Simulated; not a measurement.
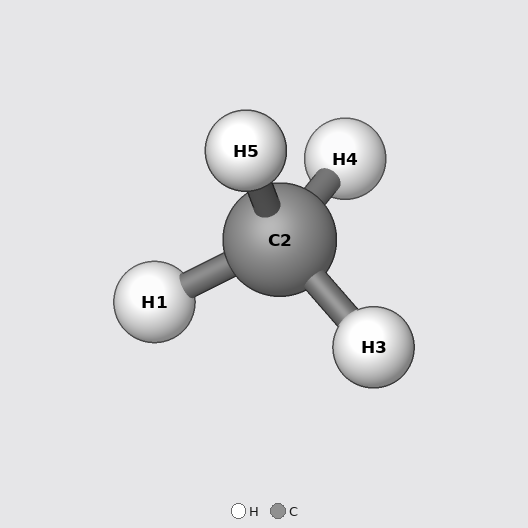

The atoms are numbered. The geometry was computed by an optimisation with PBE0-D4/def2-TZVP.

**How are the neighbours of atom 2 arranged?**

C2 has 4 neighbours (H1 at 1.09, H3 at 1.09, H4 at 1.09, H5 at 1.09 Å); the arrangement is tetrahedral.

Cost: the PBE0-D4/def2-TZVP relaxation behind this (5 atoms in its input) took 0.55 s on 8 threads of Arm Neoverse V1. The host was shared, so the time is rough. The program was a development build.
